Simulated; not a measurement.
# Molecular dynamics, with input and output: GeH3Cl2F (part 1 of 5)

- system: GeH3Cl2F
- method: RKS r2SCAN-D4/def2-SVP

It belongs to a series of runs on one base structure; here: dynamics from the highest image of the converged band. Figures and captions count atoms from 1; the log counts them from 0 in places.

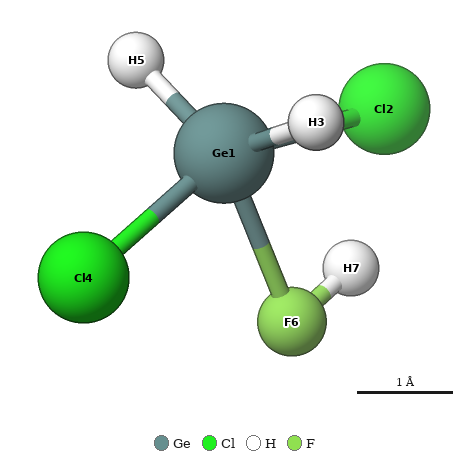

**Figure 1.** The starting structure (ball-and-stick view, seen at a tilt; atoms are numbered from 1 in the order of the input). Sticks mark near contacts.

## Results in brief

```tsv
quantity	value
outcome	finished
mean temperature over the second half	346 K
trajectory	200 steps, 100 fs
ensemble	nve
temperature in the input	100.0 K
time step	0.5 fs
potential energy (last step)	−84311.1988 eV
mean-field energy (last step)	−84311.1618 eV
largest force (length of the vector) (last step)	1.996 eV/Å
hardware	4 threads of Arm Neoverse V1, 24 GiB of memory available, shared host
wall time	7.5 min (CPU time 29 min)
peak memory	0.17 GiB
```

## Notes

So short a trajectory is not equilibrated.

## Input file
```yaml
crystal:
  periodic: [false, false, false]
  atoms:
    - { symbol: Ge, position_ang: [0.040299, 0.162062, -0.047974] }
    - { symbol: Cl, position_ang: [0.692478, -0.361918, 2.27383] }
    - { symbol: H, position_ang: [1.436972, -0.122604, -0.573808] }
    - { symbol: Cl, position_ang: [-0.825072, 1.500294, -1.542313] }
    - { symbol: H, position_ang: [-1.095754, -0.841976, 0.097969] }
    - { symbol: F, position_ang: [0.232388, 1.905561, 1.08647] }
    - { symbol: H, position_ang: [0.502088, 1.32228, 1.885927] }
basis:
  gaussian: { orbitals: def2-SVP }
hamiltonian:
  xc: r2scan
  dispersion: d4
md:
  timestep: 0.5
  n_steps: 200
  ensemble: nve
  temperature: 100.0
  initial_velocities: maxwell_boltzmann
  seed: 2443
```

Launched with:
```bash
dft run input.yaml --threads 4 --pin off --max-ram 5120MiB --backend cpu --events-out ev --progress --plain --runs-dir out
```

## Output
```
Engine: dft, aarch64-unknown-linux-gnu
Functional definition: r2SCAN
  parameter k0 = 0.174
  parameter k1 = 0.065
  parameter a1 = 4.9479
  exchange = r2scan_x(k0 = k0, k1 = k1, a1 = a1)
  correlation = r2scan_c
1063 factors; their error is unknown
mean field evaluation 1: about -84309.2672 eV, gradient 3.1e1 eV
mean field evaluation 2: about -84307.0592 eV, gradient 4.9e1 eV
mean field evaluation 4: about -84310.7345 eV, gradient 2.1e0 eV
mean field evaluation 8: about -84310.7470 eV, gradient 3.7e-2 eV
mean field evaluation 16: about -84310.6783 eV, gradient 2.2e-5 eV
mean field -84310.67825342 eV, -3098.3602779831 hartree, gradient 2.2e-5 eV, S^2 0.000000; 0 other end points of the search recorded, 0 dependent functions left out
the calculation of the forces begins
reference -84310.67826094 eV, -3098.3602782591 hartree; 39, 39 occupied and 58, 58 virtual orbitals, 1063 factors
md step     0: t =     0.00 fs  T =   100.0 K  F+E_penalty+E_count = -84310.71618392 eV  E_kin = 0.064630 eV  conserved = -84310.65155392 eV  (27 SCF iters)
these checks for a lower state are left out or cut short: starts, cluster_reference, orbital_swaps, neighbouring_geometries, increment
1063 factors; their error is unknown
mean field -84310.67785248 eV, -3098.3602632486 hartree, gradient 1.2e-5 eV, S^2 0.000000; 0 other end points of the search recorded, 0 dependent functions left out
the calculation of the forces begins
reference -84310.67785999 eV, -3098.3602635247 hartree; 39, 39 occupied and 58, 58 virtual orbitals, 1063 factors
md step     1: t =     0.50 fs  T =    99.4 K  F+E_penalty+E_count = -84310.71577549 eV  E_kin = 0.064224 eV  conserved = -84310.65155117 eV  (32 SCF iters)
[... from here on the SCF iterations and repeated set-up lines of each step are left out, up to the last step ...]
md step     2: t =     1.00 fs  T =    97.5 K  F+E_penalty+E_count = -84310.71454100 eV  E_kin = 0.062998 eV  conserved = -84310.65154299 eV  (32 SCF iters)
md step     3: t =     1.50 fs  T =    94.5 K  F+E_penalty+E_count = -84310.71260855 eV  E_kin = 0.061078 eV  conserved = -84310.65153100 eV  (32 SCF iters)
md step     4: t =     2.00 fs  T =    90.7 K  F+E_penalty+E_count = -84310.71016697 eV  E_kin = 0.058650 eV  conserved = -84310.65151728 eV  (32 SCF iters)
md step     5: t =     2.50 fs  T =    86.5 K  F+E_penalty+E_count = -84310.70743411 eV  E_kin = 0.055930 eV  conserved = -84310.65150377 eV  (32 SCF iters)
md step     6: t =     3.00 fs  T =    82.2 K  F+E_penalty+E_count = -84310.70462521 eV  E_kin = 0.053133 eV  conserved = -84310.65149223 eV  (32 SCF iters)
md step     7: t =     3.50 fs  T =    78.0 K  F+E_penalty+E_count = -84310.70192443 eV  E_kin = 0.050440 eV  conserved = -84310.65148404 eV  (32 SCF iters)
md step     8: t =     4.00 fs  T =    74.2 K  F+E_penalty+E_count = -84310.69946243 eV  E_kin = 0.047982 eV  conserved = -84310.65148013 eV  (32 SCF iters)
md step     9: t =     4.50 fs  T =    70.9 K  F+E_penalty+E_count = -84310.69730140 eV  E_kin = 0.045820 eV  conserved = -84310.65148092 eV  (32 SCF iters)
md step    10: t =     5.00 fs  T =    68.0 K  F+E_penalty+E_count = -84310.69542886 eV  E_kin = 0.043943 eV  conserved = -84310.65148620 eV  (32 SCF iters)
md step    11: t =     5.50 fs  T =    65.4 K  F+E_penalty+E_count = -84310.69376142 eV  E_kin = 0.042266 eV  conserved = -84310.65149511 eV  (32 SCF iters)
md step    12: t =     6.00 fs  T =    62.9 K  F+E_penalty+E_count = -84310.69215957 eV  E_kin = 0.040653 eV  conserved = -84310.65150608 eV  (32 SCF iters)
md step    13: t =     6.50 fs  T =    60.2 K  F+E_penalty+E_count = -84310.69045362 eV  E_kin = 0.038937 eV  conserved = -84310.65151677 eV  (31 SCF iters)
md step    14: t =     7.00 fs  T =    57.2 K  F+E_penalty+E_count = -84310.68848046 eV  E_kin = 0.036956 eV  conserved = -84310.65152486 eV  (32 SCF iters)
md step    15: t =     7.50 fs  T =    53.5 K  F+E_penalty+E_count = -84310.68612459 eV  E_kin = 0.034597 eV  conserved = -84310.65152720 eV  (31 SCF iters)
md step    16: t =     8.00 fs  T =    49.3 K  F+E_penalty+E_count = -84310.68336035 eV  E_kin = 0.031838 eV  conserved = -84310.65152213 eV  (31 SCF iters)
md step    17: t =     8.50 fs  T =    44.5 K  F+E_penalty+E_count = -84310.68027889 eV  E_kin = 0.028770 eV  conserved = -84310.65150933 eV  (28 SCF iters)
md step    18: t =     9.00 fs  T =    39.6 K  F+E_penalty+E_count = -84310.67709082 eV  E_kin = 0.025600 eV  conserved = -84310.65149037 eV  (31 SCF iters)
md step    19: t =     9.50 fs  T =    35.0 K  F+E_penalty+E_count = -84310.67409664 eV  E_kin = 0.022627 eV  conserved = -84310.65146982 eV  (32 SCF iters)
md step    20: t =    10.00 fs  T =    31.2 K  F+E_penalty+E_count = -84310.67162206 eV  E_kin = 0.020169 eV  conserved = -84310.65145258 eV  (24 SCF iters)
md step    21: t =    10.50 fs  T =    28.6 K  F+E_penalty+E_count = -84310.66993864 eV  E_kin = 0.018495 eV  conserved = -84310.65144341 eV  (23 SCF iters)
md step    22: t =    11.00 fs  T =    27.5 K  F+E_penalty+E_count = -84310.66919055 eV  E_kin = 0.017746 eV  conserved = -84310.65144485 eV  (20 SCF iters)
md step    23: t =    11.50 fs  T =    27.7 K  F+E_penalty+E_count = -84310.66935532 eV  E_kin = 0.017899 eV  conserved = -84310.65145630 eV  (25 SCF iters)
md step    24: t =    12.00 fs  T =    29.1 K  F+E_penalty+E_count = -84310.67025335 eV  E_kin = 0.018779 eV  conserved = -84310.65147431 eV  (25 SCF iters)
md step    25: t =    12.50 fs  T =    31.1 K  F+E_penalty+E_count = -84310.67160149 eV  E_kin = 0.020108 eV  conserved = -84310.65149366 eV  (24 SCF iters)
md step    26: t =    13.00 fs  T =    33.4 K  F+E_penalty+E_count = -84310.67309115 eV  E_kin = 0.021581 eV  conserved = -84310.65150969 eV  (32 SCF iters)
md step    27: t =    13.50 fs  T =    35.5 K  F+E_penalty+E_count = -84310.67446262 eV  E_kin = 0.022943 eV  conserved = -84310.65151944 eV  (32 SCF iters)
md step    28: t =    14.00 fs  T =    37.2 K  F+E_penalty+E_count = -84310.67555453 eV  E_kin = 0.024033 eV  conserved = -84310.65152153 eV  (32 SCF iters)
md step    29: t =    14.50 fs  T =    38.4 K  F+E_penalty+E_count = -84310.67632221 eV  E_kin = 0.024805 eV  conserved = -84310.65151706 eV  (32 SCF iters)
md step    30: t =    15.00 fs  T =    39.2 K  F+E_penalty+E_count = -84310.67682457 eV  E_kin = 0.025316 eV  conserved = -84310.65150829 eV  (31 SCF iters)
md step    31: t =    15.50 fs  T =    39.8 K  F+E_penalty+E_count = -84310.67719211 eV  E_kin = 0.025694 eV  conserved = -84310.65149765 eV  (32 SCF iters)
md step    32: t =    16.00 fs  T =    40.4 K  F+E_penalty+E_count = -84310.67758773 eV  E_kin = 0.026100 eV  conserved = -84310.65148756 eV  (33 SCF iters)
md step    33: t =    16.50 fs  T =    41.3 K  F+E_penalty+E_count = -84310.67816873 eV  E_kin = 0.026689 eV  conserved = -84310.65147989 eV  (23 SCF iters)
md step    34: t =    17.00 fs  T =    42.7 K  F+E_penalty+E_count = -84310.67905605 eV  E_kin = 0.027580 eV  conserved = -84310.65147591 eV  (24 SCF iters)
md step    35: t =    17.50 fs  T =    44.6 K  F+E_penalty+E_count = -84310.68031314 eV  E_kin = 0.028837 eV  conserved = -84310.65147627 eV  (23 SCF iters)
md step    36: t =    18.00 fs  T =    47.1 K  F+E_penalty+E_count = -84310.68193486 eV  E_kin = 0.030454 eV  conserved = -84310.65148104 eV  (24 SCF iters)
md step    37: t =    18.50 fs  T =    50.1 K  F+E_penalty+E_count = -84310.68384626 eV  E_kin = 0.032356 eV  conserved = -84310.65149008 eV  (23 SCF iters)
md step    38: t =    19.00 fs  T =    53.2 K  F+E_penalty+E_count = -84310.68590865 eV  E_kin = 0.034407 eV  conserved = -84310.65150178 eV  (28 SCF iters)
md step    39: t =    19.50 fs  T =    56.4 K  F+E_penalty+E_count = -84310.68793744 eV  E_kin = 0.036422 eV  conserved = -84310.65151501 eV  (32 SCF iters)
md step    40: t =    20.00 fs  T =    59.1 K  F+E_penalty+E_count = -84310.68972422 eV  E_kin = 0.038196 eV  conserved = -84310.65152787 eV  (32 SCF iters)
md step    41: t =    20.50 fs  T =    61.2 K  F+E_penalty+E_count = -84310.69106713 eV  E_kin = 0.039529 eV  conserved = -84310.65153832 eV  (32 SCF iters)
md step    42: t =    21.00 fs  T =    62.3 K  F+E_penalty+E_count = -84310.69180384 eV  E_kin = 0.040260 eV  conserved = -84310.65154433 eV  (32 SCF iters)
md step    43: t =    21.50 fs  T =    62.4 K  F+E_penalty+E_count = -84310.69184315 eV  E_kin = 0.040299 eV  conserved = -84310.65154439 eV  (32 SCF iters)
md step    44: t =    22.00 fs  T =    61.3 K  F+E_penalty+E_count = -84310.69118813 eV  E_kin = 0.039650 eV  conserved = -84310.65153800 eV  (32 SCF iters)
md step    45: t =    22.50 fs  T =    59.4 K  F+E_penalty+E_count = -84310.68994292 eV  E_kin = 0.038417 eV  conserved = -84310.65152602 eV  (32 SCF iters)
md step    46: t =    23.00 fs  T =    56.9 K  F+E_penalty+E_count = -84310.68829792 eV  E_kin = 0.036787 eV  conserved = -84310.65151081 eV  (32 SCF iters)
md step    47: t =    23.50 fs  T =    54.1 K  F+E_penalty+E_count = -84310.68649227 eV  E_kin = 0.034996 eV  conserved = -84310.65149584 eV  (32 SCF iters)
md step    48: t =    24.00 fs  T =    51.5 K  F+E_penalty+E_count = -84310.68476062 eV  E_kin = 0.033276 eV  conserved = -84310.65148462 eV  (32 SCF iters)
md step    49: t =    24.50 fs  T =    49.2 K  F+E_penalty+E_count = -84310.68327830 eV  E_kin = 0.031799 eV  conserved = -84310.65147973 eV  (24 SCF iters)
md step    50: t =    25.00 fs  T =    47.4 K  F+E_penalty+E_count = -84310.68212170 eV  E_kin = 0.030640 eV  conserved = -84310.65148191 eV  (24 SCF iters)
md step    51: t =    25.50 fs  T =    46.1 K  F+E_penalty+E_count = -84310.68125663 eV  E_kin = 0.029767 eV  conserved = -84310.65148983 eV  (33 SCF iters)
md step    52: t =    26.00 fs  T =    45.0 K  F+E_penalty+E_count = -84310.68055820 eV  E_kin = 0.029058 eV  conserved = -84310.65150066 eV  (32 SCF iters)
md step    53: t =    26.50 fs  T =    43.9 K  F+E_penalty+E_count = -84310.67985428 eV  E_kin = 0.028343 eV  conserved = -84310.65151105 eV  (32 SCF iters)
md step    54: t =    27.00 fs  T =    42.5 K  F+E_penalty+E_count = -84310.67897735 eV  E_kin = 0.027459 eV  conserved = -84310.65151814 eV  (32 SCF iters)
md step    55: t =    27.50 fs  T =    40.7 K  F+E_penalty+E_count = -84310.67780911 eV  E_kin = 0.026289 eV  conserved = -84310.65152022 eV  (32 SCF iters)
md step    56: t =    28.00 fs  T =    38.4 K  F+E_penalty+E_count = -84310.67630760 eV  E_kin = 0.024790 eV  conserved = -84310.65151713 eV  (28 SCF iters)
md step    57: t =    28.50 fs  T =    35.6 K  F+E_penalty+E_count = -84310.67451277 eV  E_kin = 0.023003 eV  conserved = -84310.65150963 eV  (32 SCF iters)
md step    58: t =    29.00 fs  T =    32.5 K  F+E_penalty+E_count = -84310.67253519 eV  E_kin = 0.021036 eV  conserved = -84310.65149921 eV  (32 SCF iters)
md step    59: t =    29.50 fs  T =    29.5 K  F+E_penalty+E_count = -84310.67053338 eV  E_kin = 0.019046 eV  conserved = -84310.65148760 eV  (31 SCF iters)
md step    60: t =    30.00 fs  T =    26.6 K  F+E_penalty+E_count = -84310.66868698 eV  E_kin = 0.017211 eV  conserved = -84310.65147639 eV  (32 SCF iters)
md step    61: t =    30.50 fs  T =    24.3 K  F+E_penalty+E_count = -84310.66717133 eV  E_kin = 0.015704 eV  conserved = -84310.65146689 eV  (25 SCF iters)
md step    62: t =    31.00 fs  T =    22.7 K  F+E_penalty+E_count = -84310.66613624 eV  E_kin = 0.014676 eV  conserved = -84310.65146002 eV  (24 SCF iters)
md step    63: t =    31.50 fs  T =    22.0 K  F+E_penalty+E_count = -84310.66569070 eV  E_kin = 0.014234 eV  conserved = -84310.65145634 eV  (25 SCF iters)
md step    64: t =    32.00 fs  T =    22.3 K  F+E_penalty+E_count = -84310.66589343 eV  E_kin = 0.014437 eV  conserved = -84310.65145606 eV  (25 SCF iters)
md step    65: t =    32.50 fs  T =    23.7 K  F+E_penalty+E_count = -84310.66674888 eV  E_kin = 0.015290 eV  conserved = -84310.65145889 eV  (24 SCF iters)
md step    66: t =    33.00 fs  T =    25.9 K  F+E_penalty+E_count = -84310.66820926 eV  E_kin = 0.016744 eV  conserved = -84310.65146487 eV  (25 SCF iters)
md step    67: t =    33.50 fs  T =    28.9 K  F+E_penalty+E_count = -84310.67017945 eV  E_kin = 0.018706 eV  conserved = -84310.65147315 eV  (24 SCF iters)
md step    68: t =    34.00 fs  T =    32.6 K  F+E_penalty+E_count = -84310.67252850 eV  E_kin = 0.021046 eV  conserved = -84310.65148278 eV  (24 SCF iters)
md step    69: t =    34.50 fs  T =    36.5 K  F+E_penalty+E_count = -84310.67510470 eV  E_kin = 0.023612 eV  conserved = -84310.65149260 eV  (32 SCF iters)
md step    70: t =    35.00 fs  T =    40.6 K  F+E_penalty+E_count = -84310.67775451 eV  E_kin = 0.026253 eV  conserved = -84310.65150125 eV  (32 SCF iters)
md step    71: t =    35.50 fs  T =    44.6 K  F+E_penalty+E_count = -84310.68034369 eV  E_kin = 0.028837 eV  conserved = -84310.65150716 eV  (32 SCF iters)
md step    72: t =    36.00 fs  T =    48.4 K  F+E_penalty+E_count = -84310.68277906 eV  E_kin = 0.031269 eV  conserved = -84310.65150975 eV  (32 SCF iters)
md step    73: t =    36.50 fs  T =    51.9 K  F+E_penalty+E_count = -84310.68502345 eV  E_kin = 0.033515 eV  conserved = -84310.65150825 eV  (32 SCF iters)
md step    74: t =    37.00 fs  T =    55.1 K  F+E_penalty+E_count = -84310.68710397 eV  E_kin = 0.035601 eV  conserved = -84310.65150299 eV  (31 SCF iters)
md step    75: t =    37.50 fs  T =    58.2 K  F+E_penalty+E_count = -84310.68910601 eV  E_kin = 0.037611 eV  conserved = -84310.65149524 eV  (32 SCF iters)
md step    76: t =    38.00 fs  T =    61.4 K  F+E_penalty+E_count = -84310.69115284 eV  E_kin = 0.039666 eV  conserved = -84310.65148706 eV  (28 SCF iters)
md step    77: t =    38.50 fs  T =    64.8 K  F+E_penalty+E_count = -84310.69337284 eV  E_kin = 0.041892 eV  conserved = -84310.65148066 eV  (24 SCF iters)
md step    78: t =    39.00 fs  T =    68.7 K  F+E_penalty+E_count = -84310.69586307 eV  E_kin = 0.044384 eV  conserved = -84310.65147862 eV  (25 SCF iters)
md step    79: t =    39.50 fs  T =    73.0 K  F+E_penalty+E_count = -84310.69865539 eV  E_kin = 0.047174 eV  conserved = -84310.65148172 eV  (25 SCF iters)
md step    80: t =    40.00 fs  T =    77.7 K  F+E_penalty+E_count = -84310.70170044 eV  E_kin = 0.050211 eV  conserved = -84310.65148982 eV  (32 SCF iters)
md step    81: t =    40.50 fs  T =    82.6 K  F+E_penalty+E_count = -84310.70487026 eV  E_kin = 0.053369 eV  conserved = -84310.65150143 eV  (32 SCF iters)
md step    82: t =    41.00 fs  T =    87.4 K  F+E_penalty+E_count = -84310.70798095 eV  E_kin = 0.056467 eV  conserved = -84310.65151430 eV  (32 SCF iters)
md step    83: t =    41.50 fs  T =    91.8 K  F+E_penalty+E_count = -84310.71082757 eV  E_kin = 0.059302 eV  conserved = -84310.65152604 eV  (32 SCF iters)
md step    84: t =    42.00 fs  T =    95.4 K  F+E_penalty+E_count = -84310.71322117 eV  E_kin = 0.061686 eV  conserved = -84310.65153472 eV  (32 SCF iters)
md step    85: t =    42.50 fs  T =    98.2 K  F+E_penalty+E_count = -84310.71501895 eV  E_kin = 0.063480 eV  conserved = -84310.65153932 eV  (32 SCF iters)
md step    86: t =    43.00 fs  T =   100.0 K  F+E_penalty+E_count = -84310.71614141 eV  E_kin = 0.064602 eV  conserved = -84310.65153967 eV  (30 SCF iters)
md step    87: t =    43.50 fs  T =   100.6 K  F+E_penalty+E_count = -84310.71657598 eV  E_kin = 0.065040 eV  conserved = -84310.65153635 eV  (32 SCF iters)
md step    88: t =    44.00 fs  T =   100.3 K  F+E_penalty+E_count = -84310.71636906 eV  E_kin = 0.064839 eV  conserved = -84310.65153028 eV  (32 SCF iters)
md step    89: t =    44.50 fs  T =    99.2 K  F+E_penalty+E_count = -84310.71561134 eV  E_kin = 0.064089 eV  conserved = -84310.65152267 eV  (31 SCF iters)
md step    90: t =    45.00 fs  T =    97.3 K  F+E_penalty+E_count = -84310.71441987 eV  E_kin = 0.062905 eV  conserved = -84310.65151460 eV  (32 SCF iters)
md step    91: t =    45.50 fs  T =    95.0 K  F+E_penalty+E_count = -84310.71292086 eV  E_kin = 0.061414 eV  conserved = -84310.65150685 eV  (32 SCF iters)
md step    92: t =    46.00 fs  T =    92.4 K  F+E_penalty+E_count = -84310.71123565 eV  E_kin = 0.059735 eV  conserved = -84310.65150027 eV  (31 SCF iters)
md step    93: t =    46.50 fs  T =    89.7 K  F+E_penalty+E_count = -84310.70946929 eV  E_kin = 0.057974 eV  conserved = -84310.65149520 eV  (31 SCF iters)
md step    94: t =    47.00 fs  T =    87.0 K  F+E_penalty+E_count = -84310.70770356 eV  E_kin = 0.056212 eV  conserved = -84310.65149162 eV  (31 SCF iters)
md step    95: t =    47.50 fs  T =    84.3 K  F+E_penalty+E_count = -84310.70599408 eV  E_kin = 0.054504 eV  conserved = -84310.65148998 eV  (28 SCF iters)
md step    96: t =    48.00 fs  T =    81.8 K  F+E_penalty+E_count = -84310.70436840 eV  E_kin = 0.052878 eV  conserved = -84310.65148991 eV  (25 SCF iters)
md step    97: t =    48.50 fs  T =    79.4 K  F+E_penalty+E_count = -84310.70282870 eV  E_kin = 0.051338 eV  conserved = -84310.65149109 eV  (24 SCF iters)
md step    98: t =    49.00 fs  T =    77.2 K  F+E_penalty+E_count = -84310.70135607 eV  E_kin = 0.049863 eV  conserved = -84310.65149330 eV  (25 SCF iters)
md step    99: t =    49.50 fs  T =    74.9 K  F+E_penalty+E_count = -84310.69991622 eV  E_kin = 0.048420 eV  conserved = -84310.65149598 eV  (24 SCF iters)
md step   100: t =    50.00 fs  T =    72.7 K  F+E_penalty+E_count = -84310.69846743 eV  E_kin = 0.046969 eV  conserved = -84310.65149856 eV  (32 SCF iters)
md step   101: t =    50.50 fs  T =    70.4 K  F+E_penalty+E_count = -84310.69696956 eV  E_kin = 0.045469 eV  conserved = -84310.65150046 eV  (31 SCF iters)
md step   102: t =    51.00 fs  T =    67.9 K  F+E_penalty+E_count = -84310.69539314 eV  E_kin = 0.043892 eV  conserved = -84310.65150105 eV  (32 SCF iters)
md step   103: t =    51.50 fs  T =    65.3 K  F+E_penalty+E_count = -84310.69372852 eV  E_kin = 0.042228 eV  conserved = -84310.65150006 eV  (31 SCF iters)
md step   104: t =    52.00 fs  T =    62.7 K  F+E_penalty+E_count = -84310.69199222 eV  E_kin = 0.040495 eV  conserved = -84310.65149716 eV  (31 SCF iters)
md step   105: t =    52.50 fs  T =    59.9 K  F+E_penalty+E_count = -84310.69023105 eV  E_kin = 0.038739 eV  conserved = -84310.65149238 eV  (32 SCF iters)
md step   106: t =    53.00 fs  T =    57.3 K  F+E_penalty+E_count = -84310.68852142 eV  E_kin = 0.037035 eV  conserved = -84310.65148608 eV  (23 SCF iters)
md step   107: t =    53.50 fs  T =    54.9 K  F+E_penalty+E_count = -84310.68696379 eV  E_kin = 0.035485 eV  conserved = -84310.65147888 eV  (23 SCF iters)
md step   108: t =    54.00 fs  T =    52.9 K  F+E_penalty+E_count = -84310.68567268 eV  E_kin = 0.034201 eV  conserved = -84310.65147188 eV  (24 SCF iters)
md step   109: t =    54.50 fs  T =    51.5 K  F+E_penalty+E_count = -84310.68476213 eV  E_kin = 0.033297 eV  conserved = -84310.65146559 eV  (25 SCF iters)
md step   110: t =    55.00 fs  T =    50.9 K  F+E_penalty+E_count = -84310.68433205 eV  E_kin = 0.032871 eV  conserved = -84310.65146109 eV  (24 SCF iters)
```
